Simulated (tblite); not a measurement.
**C2H9BO2SeSi: geometry relaxation (part 1 of 4)**

- system: C2H9BO2SeSi, SMILES COB(OC)[SiH2][SeH]
- method: GFN2-xTB geometry optimisation, gas phase (tblite 0.8.0)

It belongs to a series of runs on one base structure; here: H on Si replaced by B(OMe)2.

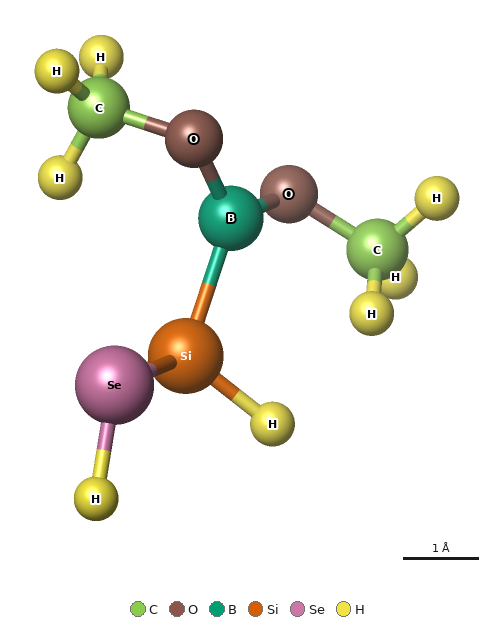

Fig. 1: The input geometry (ball-and-stick view, seen at a tilt). Bond lengths as drawn: B–O 1.44 to 1.45 Å, B–Si 1.95 Å, C–H 1.10 to 1.12 Å, C–O 1.40 to 1.42 Å, H–Se 1.55 Å, H–Si 1.46 to 1.49 Å and Se–Si 2.28 Å.

Results in brief

```json
{"quantity": "outcome", "value": "converged"}
{"quantity": "total energy", "value": "−632.0059 eV"}
{"quantity": "hardware", "value": "1 CPU thread, shared host"}
{"quantity": "wall time", "value": "0.94 s"}
{"quantity": "peak memory", "value": "0.18 GiB"}
```

The input
```
{"job": {"kind": "relax", "xc": "GFN2-xTB", "basis": "xTB"}, "charge": 0, "multiplicity": 1}
C      2.439100     0.585200     0.306300
O      1.606600    -0.480300     0.674300
B      0.326100    -0.368000     0.019000
O     -0.214000    -1.506300    -0.699700
C     -0.993000    -2.303300     0.175400
Si    -0.733700     1.216200     0.435500
Se    -2.576800     1.368600    -0.905200
H      3.015900     0.977400     1.160700
H      1.830000     1.401300    -0.158500
H      3.145400     0.178800    -0.440200
H     -1.720900    -2.911700    -0.392400
H     -1.531900    -1.572400     0.825200
H     -0.400000    -2.964600     0.816700
H     -1.082100     1.206000     1.852200
H      0.094600     2.432200     0.215400
H     -3.212800     2.749900    -0.628500
```

The first line tells a small driver script what to run in tblite; the rest is the geometry in Å.

Run as:
```bash
OMP_NUM_THREADS=1 python <driver script> task.json out
```

Log
```
step      E/eV     max force
  0    -630.50275    2.542
  1    -630.73586    1.379
  2    -630.87686    1.114
  3    -630.93506    0.888
  4    -631.05417    1.042
  5    -631.12338    0.978
  6    -631.26876    0.993
  7    -631.33544    0.964
  8    -631.46817    0.853
  9    -631.55823    0.867
 10    -631.63949    0.657
 11    -631.68549    0.359
 12    -631.70483    0.323
 13    -631.72121    0.367
 14    -631.73485    0.378
 15    -631.74424    0.236
 16    -631.75422    0.249
 17    -631.76450    0.290
 18    -631.77638    0.351
 19    -631.79160    0.318
 20    -631.80791    0.328
 21    -631.82422    0.367
 22    -631.83947    0.347
 23    -631.85250    0.335
 24    -631.86508    0.312
 25    -631.87878    0.306
 26    -631.89131    0.331
 27    -631.90129    0.285
 28    -631.90921    0.266
 29    -631.91757    0.239
 30    -631.92629    0.229
 31    -631.93128    0.172
 32    -631.93682    0.178
 33    -631.94285    0.230
 34    -631.95040    0.234
 35    -631.95738    0.207
 36    -631.96319    0.191
 37    -631.96869    0.184
 38    -631.97476    0.238
 39    -631.97973    0.244
 40    -631.98274    0.152
 41    -631.98426    0.087
 42    -631.98531    0.116
 43    -631.98665    0.144
 44    -631.98791    0.105
 45    -631.98873    0.084
 46    -631.98937    0.073
 47    -631.99010    0.098
 48    -631.99082    0.104
 49    -631.99131    0.057
 50    -631.99160    0.039
 51    -631.99186    0.046
 52    -631.99228    0.080
 53    -631.99289    0.096
 54    -631.99357    0.070
 55    -631.99412    0.059
 56    -631.99451    0.045
 57    -631.99483    0.052
 58    -631.99513    0.042
 59    -631.99545    0.051
 60    -631.99582    0.053
 61    -631.99621    0.067
 62    -631.99652    0.053
 63    -631.99667    0.028
 64    -631.99674    0.020
 65    -631.99678    0.020
 66    -631.99681    0.016
 67    -631.99684    0.018
 68    -631.99688    0.020
 69    -631.99693    0.025
 70    -631.99701    0.030
 71    -631.99711    0.027
 72    -631.99721    0.026
 73    -631.99730    0.022
 74    -631.99737    0.023
 75    -631.99745    0.024
 76    -631.99755    0.029
 77    -631.99769    0.035
 78    -631.99788    0.036
 79    -631.99813    0.049
 80    -631.99845    0.048
 81    -631.99883    0.049
 82    -631.99920    0.048
 83    -631.99952    0.043
 84    -631.99969    0.048
 85    -631.99983    0.027
 86    -631.99996    0.023
 87    -632.00015    0.044
 88    -632.00041    0.054
 89    -632.00071    0.040
 90    -632.00100    0.043
 91    -632.00123    0.046
 92    -632.00144    0.079
 93    -632.00180    0.061
 94    -632.00206    0.029
 95    -632.00227    0.029
 96    -632.00243    0.032
 97    -632.00262    0.041
 98    -632.00291    0.038
 99    -632.00324    0.033
100    -632.00350    0.029
101    -632.00365    0.033
102    -632.00383    0.038
103    -632.00414    0.058
104    -632.00451    0.062
105    -632.00475    0.043
106    -632.00487    0.025
107    -632.00499    0.019
108    -632.00517    0.027
109    -632.00541    0.028
110    -632.00560    0.031
111    -632.00558    0.053
112    -632.00574    0.021
113    -632.00576    0.017
114    -632.00582    0.014
115    -632.00585    0.012
116    -632.00587    0.007
```

Trajectory as extended XYZ (Å, eV, eV/Å), 51 of the 117 frames kept, from step=0 to step=116
```
16
Properties=species:S:1:pos:R:3:forces:R:3 step=0 energy=-630.50275
C     2.4391    0.5852    0.3063    0.4440   0.4860  -0.2330
O     1.6066   -0.4803    0.6743   -2.0180   0.1910  -1.5340
B     0.3261   -0.3680    0.0190    0.9540  -1.9680   0.0350
O    -0.2140   -1.5063   -0.6997    0.8040   0.7920   1.4020
C    -0.9930   -2.3033    0.1754   -0.7180   0.4960   0.1090
Si   -0.7337    1.2162    0.4355    0.3150   0.4290  -0.3330
Se   -2.5768    1.3686   -0.9052   -0.5280   0.8790   0.1300
H     3.0159    0.9774    1.1607   -0.3290  -0.2190  -0.1470
H     1.8300    1.4013   -0.1585    0.8880  -0.4510   0.3050
H     3.1454    0.1788   -0.4402   -0.1310   0.3560   0.1630
H    -1.7209   -2.9117   -0.3924    0.4040   0.4020   0.0530
H    -1.5319   -1.5724    0.8252   -0.1640  -0.7550  -0.0390
H    -0.4000   -2.9646    0.8167    0.1530   0.1610  -0.1760
H    -1.0821    1.2060    1.8522   -0.2270   0.1730   0.1600
H     0.0946    2.4322    0.2154   -0.5140   0.0730   0.1500
H    -3.2128    2.7499   -0.6285    0.6660  -1.0450  -0.0470
16
Properties=species:S:1:pos:R:3:forces:R:3 step=2 energy=-630.87686
C     2.4472    0.5928    0.3010   -0.0770  -0.3100   0.0780
O     1.5517   -0.4688    0.6110    0.9890   0.0450  -0.5110
B     0.3481   -0.4243    0.0208   -0.7620   0.7450  -0.0340
O    -0.1861   -1.4901   -0.6434    0.0500  -0.8070   0.3390
C    -1.0105   -2.2890    0.1809    0.1060  -0.1260   0.1260
Si   -0.7192    1.2243    0.4221    0.0760  -0.2560  -0.0810
Se   -2.5984    1.4040   -0.8998   -0.0980   0.0840   0.0200
H     3.0028    0.9674    1.1589   -0.1740  -0.2310   0.2130
H     1.8654    1.3897   -0.1488    0.3060   0.3500  -0.0840
H     3.1429    0.1919   -0.4352    0.1640   0.0920  -0.0390
H    -1.7065   -2.8955   -0.3946    0.0730   0.1670  -0.2710
H    -1.5453   -1.5995    0.8291   -0.5150  -0.1550   0.3360
H    -0.3972   -2.9548    0.8066   -0.0510   0.1140  -0.1040
H    -1.0916    1.2146    1.8553   -0.1160   0.1940  -0.1970
H     0.0734    2.4394    0.2217   -0.2780   0.3290   0.0880
H    -3.1842    2.7070   -0.6295    0.3080  -0.2330   0.1210
16
Properties=species:S:1:pos:R:3:forces:R:3 step=5 energy=-631.12338
C     2.4608    0.5847    0.2929    0.3310   0.4020  -0.2970
O     1.5818   -0.4695    0.4862   -0.3660  -0.2020  -0.3250
B     0.3087   -0.4022    0.0218    0.5980  -0.2700  -0.0600
O    -0.1441   -1.5503   -0.5601    0.0720   0.3850  -0.0050
C    -1.0316   -2.2948    0.2088   -0.3020  -0.1720   0.1310
Si   -0.7098    1.2149    0.4056   -0.3740   0.3790   0.1220
Se   -2.6145    1.4132   -0.8986    0.3540  -0.8930  -0.1810
H     2.9715    0.9266    1.1894   -0.0330  -0.2670   0.2580
H     1.9349    1.4267   -0.1502    0.1060   0.3220  -0.0230
H     3.1721    0.2170   -0.4386    0.5120   0.1360  -0.0830
H    -1.6895   -2.8662   -0.4327   -0.1520  -0.1460  -0.1790
H    -1.6190   -1.6460    0.8708   -0.1340  -0.1270   0.0030
H    -0.4008   -2.9467    0.7992   -0.1870  -0.4820   0.4600
H    -1.1148    1.2468    1.8302   -0.1030   0.1140  -0.1560
H     0.0174    2.4849    0.2378   -0.2120   0.0820   0.0060
H    -3.1306    2.6699   -0.6065   -0.1110   0.7390   0.3280
16
Properties=species:S:1:pos:R:3:forces:R:3 step=7 energy=-631.33544
C     2.4995    0.6006    0.2625    0.2490   0.2070  -0.1820
O     1.6084   -0.4738    0.3155    0.2310   0.5580  -0.0320
B     0.3040   -0.3926    0.0149    0.5400  -0.2040  -0.0600
O    -0.1012   -1.5937   -0.4594   -0.7240   0.3980   0.0730
C    -1.0730   -2.3187    0.2476    0.0390  -0.1710  -0.1520
Si   -0.7262    1.2316    0.3944   -0.0260   0.1660  -0.0250
Se   -2.6097    1.3605   -0.9105   -0.1290   0.1020  -0.0250
H     2.9302    0.8543    1.2423   -0.0930  -0.3030  -0.2330
H     2.0249    1.4962   -0.1530    0.0470   0.0040   0.1240
H     3.2507    0.2593   -0.4473    0.5080   0.2900   0.1450
H    -1.6814   -2.8437   -0.4892   -0.0840  -0.1900   0.2130
H    -1.7147   -1.7103    0.9178    0.3040  -0.1340  -0.3800
H    -0.4282   -2.9778    0.8279   -0.6810  -0.5590   0.3910
H    -1.1524    1.2943    1.7908   -0.2050   0.0360   0.2120
H    -0.0656    2.5450    0.2563   -0.0960  -0.0570  -0.1010
H    -3.0729    2.6777   -0.5546    0.1190  -0.1430   0.0310
16
Properties=species:S:1:pos:R:3:forces:R:3 step=9 energy=-631.55823
C     2.5646    0.6372    0.2155    0.0740  -0.1180   0.1270
O     1.6644   -0.4306    0.1408    0.4200   0.1900  -0.1190
B     0.3434   -0.3905    0.0040   -0.4000   0.4440   0.1910
O    -0.1245   -1.5995   -0.3568   -0.2240   0.0150   0.0350
C    -1.1116   -2.3646    0.2757    0.1830  -0.0420  -0.0320
Si   -0.7451    1.2596    0.3841    0.4200  -0.4080   0.0930
Se   -2.6133    1.3098   -0.9261   -0.3550   0.7780   0.1420
H     2.8808    0.7519    1.2714    0.0680   0.0230  -0.5600
H     2.1194    1.5719   -0.1453    0.1070  -0.0660   0.1140
H     3.3841    0.3317   -0.4420    0.2370   0.3730   0.2850
H    -1.6836   -2.8426   -0.5256   -0.0150  -0.2430   0.3550
H    -1.7842   -1.7859    0.9299    0.1530   0.0210  -0.2410
H    -0.5261   -3.0665    0.8955   -0.6710  -0.1930  -0.1490
H    -1.2109    1.3459    1.7692   -0.1760  -0.0540   0.1890
H    -0.1583    2.6024    0.2638    0.0440   0.0010  -0.1790
H    -3.0068    2.6786   -0.4979    0.1360  -0.7220  -0.2510
16
Properties=species:S:1:pos:R:3:forces:R:3 step=12 energy=-631.70483
C     2.6098    0.6546    0.1869   -0.1290  -0.0640  -0.0850
O     1.7036   -0.3937    0.0084   -0.1610  -0.0810  -0.1690
B     0.3560   -0.3728    0.0148   -0.0050  -0.0170   0.0670
O    -0.1412   -1.5914   -0.2838    0.2950  -0.0910   0.0950
C    -1.1301   -2.3918    0.2902   -0.0960   0.1500  -0.0270
Si   -0.7301    1.2555    0.3930   -0.0390   0.0130   0.2160
Se   -2.6366    1.3289   -0.9251    0.1740  -0.2260  -0.0020
H     2.8612    0.6928    1.2489    0.1930   0.1520  -0.0160
H     2.1920    1.6142   -0.1286    0.0450   0.0390   0.0320
H     3.4895    0.4119   -0.4128    0.0600   0.1430   0.1140
H    -1.6863   -2.8654   -0.5196   -0.0220  -0.1410   0.0670
H    -1.8214   -1.8286    0.9197   -0.1240   0.2000   0.0000
H    -0.6401   -3.1416    0.9248   -0.0930  -0.0500  -0.1650
H    -1.2618    1.3716    1.7672   -0.0280  -0.1100  -0.0170
H    -0.2135    2.6333    0.2514    0.0930  -0.1520  -0.1420
H    -2.9585    2.6315   -0.4795   -0.1620   0.2350   0.0300
16
Properties=species:S:1:pos:R:3:forces:R:3 step=14 energy=-631.73485
C     2.6048    0.6498    0.1795    0.1000   0.1560   0.0220
O     1.7011   -0.3941   -0.0180   -0.0590   0.1140  -0.0610
B     0.3503   -0.3670    0.0240    0.1990  -0.3190  -0.0430
O    -0.1225   -1.5992   -0.2691    0.0470  -0.0940   0.1540
C    -1.1362   -2.3829    0.2891   -0.1390   0.0120   0.0000
Si   -0.7260    1.2500    0.4121   -0.1280   0.0830   0.0030
Se   -2.6301    1.3267   -0.9218    0.1740  -0.1620   0.0450
H     2.8762    0.7008    1.2381    0.0000   0.0180   0.0290
H     2.2030    1.6197   -0.1231   -0.0460   0.0300  -0.0250
H     3.5058    0.4354   -0.3971   -0.0040  -0.0010  -0.0490
H    -1.6888   -2.8818   -0.5091   -0.0320   0.0760  -0.0620
H    -1.8325   -1.8149    0.9152   -0.0070   0.1300  -0.0890
H    -0.6669   -3.1536    0.9113   -0.0140   0.0240   0.0100
H    -1.2711    1.3638    1.7695   -0.0640  -0.0640   0.1430
H    -0.2093    2.6232    0.2360    0.1010  -0.1510  -0.0840
H    -2.9654    2.6331   -0.4805   -0.1280   0.1480   0.0070
16
Properties=species:S:1:pos:R:3:forces:R:3 step=16 energy=-631.75422
C     2.6112    0.6578    0.1724    0.0930   0.1170   0.0690
O     1.7056   -0.3845   -0.0529    0.1530   0.1730   0.0260
B     0.3561   -0.3774    0.0288    0.0910  -0.1150  -0.0080
O    -0.1071   -1.6155   -0.2423   -0.0160  -0.1160   0.1020
C    -1.1504   -2.3797    0.2909   -0.0200  -0.0970   0.0140
Si   -0.7305    1.2486    0.4264    0.0220  -0.1420  -0.0100
Se   -2.6155    1.3153   -0.9162   -0.0190   0.1520   0.0800
H     2.8841    0.7016    1.2342   -0.1220  -0.0340  -0.0240
H     2.2141    1.6318   -0.1204   -0.0620   0.0410  -0.0370
H     3.5260    0.4578   -0.3888   -0.0790  -0.0510  -0.1110
H    -1.6937   -2.8884   -0.5088   -0.0430   0.2130  -0.1220
H    -1.8466   -1.8000    0.9069    0.0220   0.0740  -0.1050
H    -0.6956   -3.1657    0.9060   -0.0550   0.0800   0.1170
H    -1.2863    1.3571    1.7795   -0.0370  -0.0270   0.1340
H    -0.2047    2.6099    0.2191    0.1090  -0.0960  -0.0310
H    -2.9743    2.6400   -0.4788   -0.0360  -0.1730  -0.0960
16
Properties=species:S:1:pos:R:3:forces:R:3 step=19 energy=-631.79160
C     2.6271    0.6891    0.1659   -0.1470  -0.0740  -0.0900
O     1.7266   -0.3522   -0.0987    0.0030  -0.1750   0.0700
B     0.3792   -0.4118    0.0396   -0.0630   0.2320   0.0720
O    -0.0726   -1.6613   -0.1878    0.1830   0.0510  -0.0420
C    -1.1756   -2.3798    0.2937    0.1690   0.0850  -0.0430
Si   -0.7328    1.2213    0.4566    0.1770  -0.2170   0.1460
Se   -2.5935    1.3149   -0.8967   -0.1870   0.0240  -0.0780
H     2.8833    0.7066    1.2300   -0.0990   0.0150   0.0160
H     2.2178    1.6578   -0.1222    0.0240   0.1150  -0.0030
H     3.5407    0.4847   -0.3948   -0.0410   0.0470  -0.0790
H    -1.7097   -2.8638   -0.5284    0.0170   0.2140  -0.0880
H    -1.8640   -1.7565    0.8747    0.0150  -0.0250  -0.0470
H    -0.7489   -3.1707    0.9159   -0.2300  -0.0370   0.2160
H    -1.3116    1.3369    1.8157    0.1170   0.0100  -0.1260
H    -0.1713    2.5627    0.1856    0.0440  -0.1520   0.1080
H    -3.0023    2.6311   -0.4930    0.0170  -0.1130  -0.0320
16
Properties=species:S:1:pos:R:3:forces:R:3 step=21 energy=-631.82422
C     2.6242    0.7092    0.1597   -0.1070  -0.0710  -0.0950
O     1.7390   -0.3419   -0.1036   -0.1680  -0.2390   0.0370
B     0.3947   -0.4276    0.0534    0.0070  -0.0080   0.0330
O    -0.0331   -1.6920   -0.1600    0.1060   0.1360   0.0060
C    -1.1777   -2.3704    0.2890    0.0960   0.1670  -0.0300
Si   -0.7205    1.1794    0.4902   -0.0320   0.0560  -0.0410
Se   -2.5902    1.3209   -0.8854    0.0120  -0.3530  -0.1010
H     2.8755    0.7214    1.2260   -0.0330   0.0570  -0.0350
H     2.2081    1.6790   -0.1262    0.0630   0.0130   0.0090
H     3.5309    0.4981   -0.4116   -0.0080   0.1490   0.0030
H    -1.7209   -2.8200   -0.5507    0.1770   0.1250   0.0120
H    -1.8643   -1.7154    0.8403    0.0720  -0.0280  -0.0130
H    -0.7987   -3.1658    0.9400   -0.3030  -0.0060   0.0490
H    -1.3146    1.3159    1.8399    0.1510   0.0210  -0.1430
H    -0.1284    2.5032    0.1689   -0.0250  -0.1990   0.2030
H    -3.0319    2.6148   -0.5140   -0.0070   0.1800   0.1040
16
Properties=species:S:1:pos:R:3:forces:R:3 step=23 energy=-631.85250
C     2.6146    0.7189    0.1496    0.0150  -0.0210   0.0240
O     1.7440   -0.3479   -0.1018   -0.0170   0.0300  -0.0010
B     0.4051   -0.4364    0.0670    0.0690  -0.1950  -0.0050
O     0.0010   -1.7083   -0.1394   -0.1020  -0.0210   0.1090
C    -1.1705   -2.3540    0.2835   -0.0780   0.0590   0.0340
Si   -0.7121    1.1467    0.5128   -0.2090   0.0990  -0.2430
Se   -2.5896    1.3064   -0.8821    0.0640  -0.2110   0.0290
H     2.8662    0.7367    1.2184   -0.0010   0.0480  -0.1050
H     2.2033    1.6960   -0.1292   -0.0110  -0.1340  -0.0220
H     3.5223    0.5190   -0.4249   -0.0170   0.1270   0.0330
H    -1.7172   -2.7765   -0.5677    0.2390   0.0260  -0.0010
H    -1.8582   -1.6839    0.8119    0.0690   0.0950   0.0360
H    -0.8609   -3.1616    0.9627   -0.1820   0.0990  -0.1450
H    -1.3060    1.3013    1.8496    0.0890   0.0280  -0.0080
H    -0.0954    2.4439    0.1707   -0.0120  -0.0340   0.1900
H    -3.0540    2.6087   -0.5253    0.0840   0.0040   0.0750
```

Hardware: one thread of Arm Neoverse V2. The machine was shared with other jobs.
